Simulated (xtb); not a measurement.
# AlGeH3F2 (SMILES [F][Al]([F])[GeH3]), step by step

Aim: an optimisation with harmonic vibrations (singlet AlGeH3F2, GFN2-xTB), then an optimisation with harmonic vibrations (singlet P2H4, GFN2-xTB), then an optimisation with harmonic vibrations (singlet AlGeP2H7F2, GFN2-xTB) of AlF2GeH3 and its partners. 

The results are computed with xtb 6.7.1 later snapshot.

**1. The system as given**

The species is AlGeH3F2 (7 atoms), meant as a singlet with charge 0. SMILES: `[F][Al]([F])[GeH3]`. Geometry: a GFN2-xTB relaxation, a rough one for these elements and not checked as a minimum. The run starts from this shape.

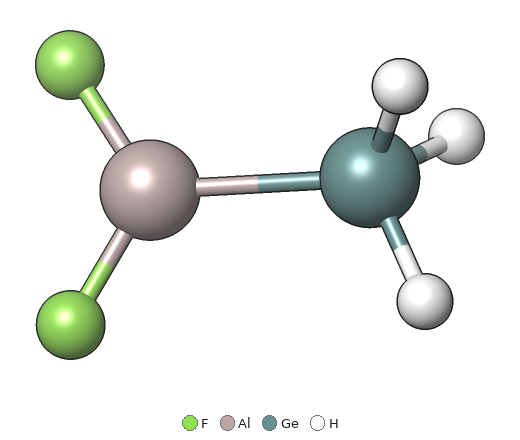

The structure, seen from a chosen angle (fluorine green, aluminium light grey, germanium teal, hydrogen white).

**2. An optimisation with harmonic vibrations at GFN2-xTB (run 1)**

The input, .CHRG:

```
0
```

The input, .UHF:

```
0
```

The input, struc.xyz:

```xyz
7
AlF2GeH3
F      1.922300    -0.462480     1.779490
Al     0.799810    -0.919170     0.659440
F      0.674400    -2.537260     0.359250
Ge    -0.577950     0.669660    -0.475740
H      0.167500     1.699610    -1.275000
H     -1.460860     1.495400     0.415270
H     -1.525200     0.054240    -1.462710
```

The run is started by

```console
$ xtb struc.xyz --ohess tight > xtb.out
```

Output, cut to the lines that bear on the results:

```text
* xtb version 6.7.1
[...]
          :  # basis functions                  31          :
[...]
          :  # electrons                        24          :
[...]
          :  Hamiltonian                  GFN2-xTB          :
[...]
          :  net charge                          0          :
          :  unpaired electrons                  0          :
[...]
   *** convergence criteria satisfied after 14 iterations ***
[...]
   *** GEOMETRY OPTIMIZATION CONVERGED AFTER 1 ITERATIONS ***
[...]
   *** convergence criteria satisfied after 3 iterations ***
[...]
         ::                     SUMMARY                     ::
         :::::::::::::::::::::::::::::::::::::::::::::::::::::
         :: total energy             -14.166597331193 Eh    ::
         :: gradient norm              0.000110726087 Eh/a0 ::
         :: HOMO-LUMO gap              4.638370351859 eV    ::
         ::.................................................::
         :: SCC energy               -14.220056792167 Eh    ::
         :: -> isotropic ES            0.051217345990 Eh    ::
         :: -> anisotropic ES          0.001753955257 Eh    ::
         :: -> anisotropic XC         -0.001686685331 Eh    ::
         :: -> dispersion             -0.002972275802 Eh    ::
         :: repulsion energy           0.053459460974 Eh    ::
         :: add. restraining           0.000000000000 Eh    ::
         :: total charge               0.000000000000 e     ::
         :::::::::::::::::::::::::::::::::::::::::::::::::::::
[...]
        12        2.0000           -0.4250681             -11.5667 (HOMO)
        13                         -0.2546111              -6.9283 (LUMO)
[...]
     #   Z          covCN         q      C6AA      α(0)
     1   9          0.672    -0.267    11.974     4.085
     2  13          2.248     0.492   115.269    23.642
     3   9          0.672    -0.267    11.973     4.085
     4  32          3.717     0.042   171.093    23.484
     5   1          0.938    -0.001     3.065     2.737
     6   1          0.938    -0.001     3.065     2.737
     7   1          0.938     0.002     3.022     2.718
[...]
     #   Z sym  total        # sym  WBO       # sym  WBO       # sym  WBO
 ---------------------------------------------------------------------------
     1   9      1.296 --     2      1.225
     2  13      3.581 --     3      1.226     1      1.225     4      0.839
     3   9      1.296 --     2      1.226
     4  32      3.424 --     2      0.839     5      0.837     6      0.837
                             7      0.836
     5   1      1.000 --     4      0.837
     6   1      1.000 --     4      0.837
     7   1      1.000 --     4      0.836
 ---------------------------------------------------------------------------
[...]
molecular dipole:
                 x           y           z       tot (Debye)
 q only:       -0.617       0.710      -0.509
   full:       -0.492       0.567      -0.405       2.167
molecular quadrupole (traceless):
[...]
 projected vibrational frequencies (cm⁻¹)
eigval :       -0.00    -0.00     0.00     0.00     0.00     0.00
eigval :       -7.50    94.33   155.36   179.56   347.79   365.40
eigval :      376.51   733.76   798.97   831.14   874.45   882.28
eigval :     1942.39  2014.28  2026.43
 reduced masses (amu)
    1:     12.75    2:     18.43    3:     17.91    4:     15.22    5:     16.93    6:      9.45
    7:      1.08    8:      8.20    9:     19.59   10:      7.24   11:     23.58   12:      1.14
   13:      1.17   14:     10.22   15:      1.10   16:     13.24   17:      1.02   18:      1.05
[...]
          | TOTAL ENERGY              -14.166597331193 Eh   |
          | TOTAL ENTHALPY            -14.132016297591 Eh   |
          | TOTAL FREE ENERGY         -14.173118665560 Eh   |
          | GRADIENT NORM               0.000110731224 Eh/α |
[...]
```

Standard error:

```text
normal termination of xtb
```

It also wrote vibspectrum:

```text
$vibrational spectrum
#  mode     symmetry     wave number   IR intensity    selection rules
#                         cm**(-1)      (km*mol⁻¹)        IR
     1                      -0.00         0.00000          -
     2                      -0.00         0.00000          -
     3                       0.00         0.00000          -
     4                       0.00         0.00000          -
     5                       0.00         0.00000          -
     6                       0.00         0.00000          -
     7        a             -7.50         0.00043         NO
     8        a             94.33         5.01488         YES
     9        a            155.36        34.82146         YES
    10        a            179.56        34.23962         YES
    11        a            347.79         5.47619         YES
    12        a            365.40        14.23448         YES
    13        a            376.51        11.81271         YES
    14        a            733.76       311.35507         YES
    15        a            798.97       374.74529         YES
    16        a            831.14        86.37771         YES
    17        a            874.45       108.10907         YES
    18        a            882.28       161.40489         YES
    19        a           1942.39        99.51670         YES
    20        a           2014.28       403.41415         YES
    21        a           2026.43       461.83822         YES
$end
```

It also wrote xtbopt.xyz:

```text
7
 energy: -14.166597331193 gnorm: 0.000110726087 xtb: 6.7.1
F            1.92230379003330       -0.46248695936879        1.77948409707348
Al           0.79980748911277       -0.91917303685350        0.65943881238569
F            0.67438796896216       -2.53726290410853        0.35925207425127
Ge          -0.57794815431130        0.66966219581468       -0.47573915134748
H            0.16750444852223        1.69960689767467       -1.27500355105464
H           -1.46085072051454        1.49540837379759        0.41527248939486
H           -1.52520482180462        0.05424543304388       -1.46270477070317
```

Wall time 0.12 s (1 thread of Arm Neoverse V2, shared host).

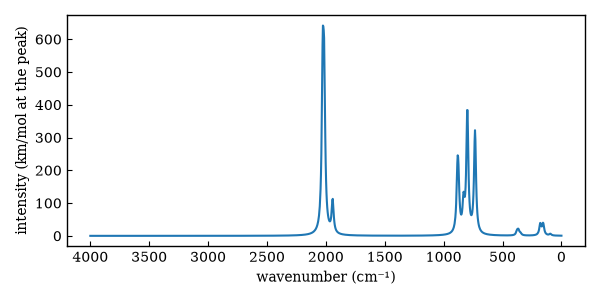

Harmonic infrared spectrum, unscaled, lines broadened by 10 cm⁻¹.

**3. P2H4: an optimisation with harmonic vibrations at GFN2-xTB (run 2)**

The input, xtb.inp:

```
$chrg 0
$spin 0
$end
```

The input, start.xyz:

```xyz
6

P      0.365100    -1.048800    -0.082300
P     -0.365200     1.049100     0.078100
H     -0.497000    -1.521600     0.945000
H     -0.572100    -1.392900    -1.094900
H      0.502800     1.524600    -0.942900
H      0.566400     1.389600     1.097000
```

The run is started by

```console
$ xtb --input xtb.inp --ohess tight --parallel 1 -- start.xyz > run.log 2> xtb.err
```

Output, cut to the lines that bear on the results:

```text
* xtb version 6.7.1
[...]
          :  # basis functions                  24          :
[...]
          :  # electrons                        14          :
[...]
          :  Hamiltonian                  GFN2-xTB          :
[...]
          :  net charge                          0          :
          :  unpaired electrons                  0          :
[...]
   *** convergence criteria satisfied after 9 iterations ***
[...]
   *** GEOMETRY OPTIMIZATION CONVERGED AFTER 8 ITERATIONS ***
[...]
   *** convergence criteria satisfied after 3 iterations ***
[...]
         ::                     SUMMARY                     ::
         :::::::::::::::::::::::::::::::::::::::::::::::::::::
         :: total energy              -7.071371328665 Eh    ::
         :: gradient norm              0.000044135882 Eh/a0 ::
         :: HOMO-LUMO gap              4.753124712492 eV    ::
         ::.................................................::
         :: SCC energy                -7.115837674285 Eh    ::
         :: -> isotropic ES            0.000623847701 Eh    ::
         :: -> anisotropic ES          0.000675792843 Eh    ::
         :: -> anisotropic XC          0.003344410653 Eh    ::
         :: -> dispersion             -0.002836128041 Eh    ::
         :: repulsion energy           0.044466345620 Eh    ::
         :: add. restraining           0.000000000000 Eh    ::
         :: total charge               0.000000000000 e     ::
         :::::::::::::::::::::::::::::::::::::::::::::::::::::
[...]
         7        2.0000           -0.3950922             -10.7510 (HOMO)
         8                         -0.2204181              -5.9979 (LUMO)
[...]
     #   Z          covCN         q      C6AA      α(0)
     1  15          2.932    -0.090   164.338    23.032
     2  15          2.932    -0.090   164.339    23.032
     3   1          0.977     0.045     2.378     2.410
     4   1          0.977     0.045     2.377     2.409
     5   1          0.977     0.045     2.377     2.409
     6   1          0.977     0.045     2.378     2.409
[...]
          | TOTAL ENERGY               -7.071371328665 Eh   |
          | TOTAL ENTHALPY             -7.032017448027 Eh   |
          | TOTAL FREE ENERGY          -7.062241865231 Eh   |
          | GRADIENT NORM               0.000044134993 Eh/α |
[...]
```

Standard error:

```text
normal termination of xtb
```

It also wrote xtbopt.xyz:

```text
6
 energy: -7.071371328665 gnorm: 0.000044135882 xtb: 6.7.1
P            0.35611523906404       -1.01307377799235       -0.07826676944985
P           -0.35615894575386        1.01314754470146        0.07702093549347
H           -0.48805950831960       -1.48626479875002        0.92693588772550
H           -0.55784245265470       -1.35794539886709       -1.07461871557642
H            0.48980500551404        1.48712351820225       -0.92630843074554
H            0.55614066215007        1.35701291270575        1.07523709255284
```

Wall time 0.074 s (1 thread of Arm Neoverse V2, shared host).

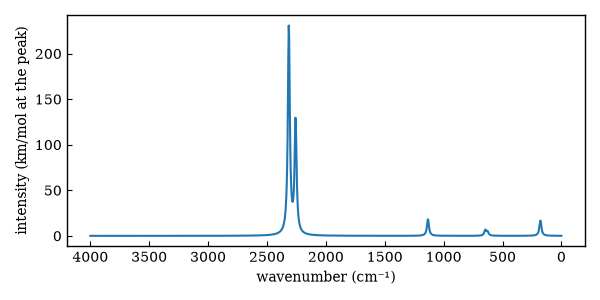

Harmonic infrared spectrum, unscaled, lines broadened by 10 cm⁻¹.

**4. AlGeP2H7F2: an optimisation with harmonic vibrations at GFN2-xTB (run 3)**

The input, start.xyz:

```xyz
13

F      1.92230    -0.46248     1.77949
Al     0.79981    -0.91917     0.65944
F      0.67440    -2.53726     0.35925
Ge    -0.57795     0.66966    -0.47574
H      0.16750     1.69961    -1.27500
H     -1.46086     1.49540     0.41527
H     -1.52520     0.05424    -1.46271
P     -1.41640    -4.56611    -2.31417
P      0.32998    -5.82236    -1.73774
H     -0.65977    -3.77254    -3.21963
H     -1.82368    -5.44923    -3.35163
H     -0.42380    -6.61073    -0.82545
H      0.74161    -4.93409    -0.70648
```

The run is started by

```console
$ xtb start.xyz --ohess tight --gfn 2 | tee start.out
```

Output, cut to the lines that bear on the results:

```text
* xtb version 6.7.1
[...]
          :  # basis functions                  55          :
[...]
          :  # electrons                        38          :
[...]
          :  Hamiltonian                  GFN2-xTB          :
[...]
          :  net charge                          0          :
          :  unpaired electrons                  0          :
[...]
   *** convergence criteria satisfied after 13 iterations ***
[...]
   *** GEOMETRY OPTIMIZATION CONVERGED AFTER 70 ITERATIONS ***
[...]
   *** convergence criteria satisfied after 3 iterations ***
[...]
         ::                     SUMMARY                     ::
         :::::::::::::::::::::::::::::::::::::::::::::::::::::
         :: total energy             -21.258954001058 Eh    ::
         :: gradient norm              0.000711986633 Eh/a0 ::
         :: HOMO-LUMO gap              3.860215328542 eV    ::
         ::.................................................::
         :: SCC energy               -21.355641925642 Eh    ::
         :: -> isotropic ES            0.064003241831 Eh    ::
         :: -> anisotropic ES          0.001077913077 Eh    ::
         :: -> anisotropic XC          0.002758832490 Eh    ::
         :: -> dispersion             -0.009869535591 Eh    ::
         :: repulsion energy           0.096687924584 Eh    ::
         :: add. restraining           0.000000000000 Eh    ::
         :: total charge              -0.000000000000 e     ::
         :::::::::::::::::::::::::::::::::::::::::::::::::::::
[...]
        19        2.0000           -0.3895061             -10.5990 (HOMO)
        20                         -0.2476458              -6.7388 (LUMO)
[...]
molecular dipole:
                 x           y           z       tot (Debye)
 q only:       -0.569      -1.235      -0.781
   full:       -0.481      -1.130      -0.668       3.554
molecular quadrupole (traceless):
[...]
          | TOTAL ENERGY              -21.258954001060 Eh   |
          | TOTAL ENTHALPY            -21.183436103633 Eh   |
          | TOTAL FREE ENERGY         -21.238988770011 Eh   |
          | GRADIENT NORM               0.000712014960 Eh/α |
[...]
```

Standard error:

```text
normal termination of xtb
```

Wall time 1.2 s (1 thread of Arm Neoverse V2, shared host).

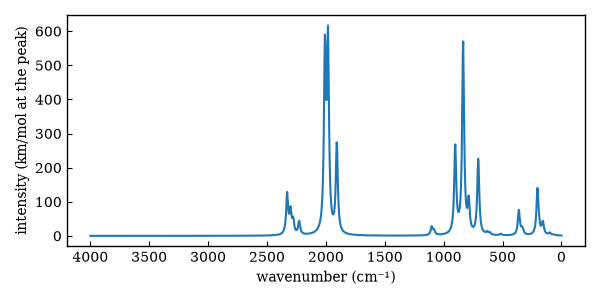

Harmonic infrared spectrum, unscaled, lines broadened by 10 cm⁻¹.

**5. What came out**

| quantity | value |
| --- | --- |
| run 1, GFN2-xTB: total energy at the end | -14.16660 Eh |
| run 1, GFN2-xTB: dipole moment | 2.17 D |
| run 1, GFN2-xTB: HOMO energy | -11.57 eV |
| run 1, GFN2-xTB: LUMO energy | -6.93 eV |
| run 1, GFN2-xTB: HOMO–LUMO gap | 4.64 eV |
| run 1, GFN2-xTB: dispersion energy | -7.80 kJ/mol |
| run 1, GFN2-xTB: mean polarisability (D4 model) | 63.5 bohr³ |
| run 1, GFN2-xTB: lowest harmonic wavenumber | 8i cm⁻¹ (imaginary) |
| run 1, GFN2-xTB: highest harmonic wavenumber | 2026 cm⁻¹ |
| P2H4: total energy at the end | -7.07137 Eh |
| P2H4: dipole moment | 0.00 D |
| P2H4: HOMO energy | -10.75 eV |
| P2H4: LUMO energy | -6.00 eV |
| P2H4: HOMO–LUMO gap | 4.75 eV |
| P2H4: dispersion energy | -7.45 kJ/mol |
| P2H4: mean polarisability (D4 model) | 55.7 bohr³ |
| P2H4: lowest harmonic wavenumber | 178 cm⁻¹ |
| P2H4: highest harmonic wavenumber | 2314 cm⁻¹ |
| P2H4: zero-point energy | 90.1 kJ/mol |
| AlGeP2H7F2: total energy at the end | -21.25895 Eh |
| AlGeP2H7F2: dipole moment | 3.55 D |
| AlGeP2H7F2: HOMO energy | -10.60 eV |
| AlGeP2H7F2: LUMO energy | -6.74 eV |
| AlGeP2H7F2: HOMO–LUMO gap | 3.86 eV |
| AlGeP2H7F2: dispersion energy | -25.91 kJ/mol |
| AlGeP2H7F2: mean polarisability (D4 model) | 115.2 bohr³ |

What this shows: 1 mode is imaginary (lowest 8i cm⁻¹); so small a value may be numerical noise or a very soft motion. All 12 modes (P2H4) are real, so the shape is a minimum at this level. Mulliken charges (P2H4) run from -0.09 on P1 to +0.04 on H4. All 33 modes (AlGeP2H7F2) are real, though the softest (10 cm⁻¹) is within numerical noise. Mulliken charges (AlGeP2H7F2) run from -0.31 on F3 to +0.44 on Al2.
